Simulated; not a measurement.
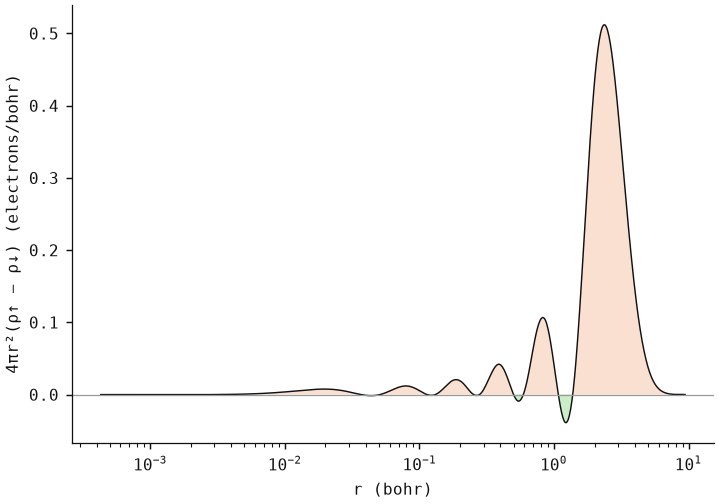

System: the neutral tennessine atom, configuration [Rn] 5f14 6d10 7s2 7p5 (high spin). Level of theory: scalar-relativistic Kohn-Sham, r2SCAN, spin-polarised, spherical densities, finite nucleus. Computed with the in-house radial solver.

```
Z 117
configuration [Rn] 5f14 6d10 7s2 7p5 6f0 7d0
relativity scalar-relativistic
functional r2scan,r2scan
spin polarised
nucleus finite rms 6.1289 fm
c 137.035999084
```

The run was one of a batch (task.json lists them), launched with:
```bash
python run_ks.py task.json out
```

The plot shows the radial spin density.

> What does the plot show?

The curve integrates to 1 unpaired electron, held by 7p (+1). Its largest value, 0.512 electrons/bohr, lies near r = 2.4 bohr. Regions of the opposite sign hold 0.0083 electrons in all, from the polarisation of filled shells.

Run time: the run behind this took 0.33 s on one thread of Arm Neoverse V2. The host was shared, so the time is rough.
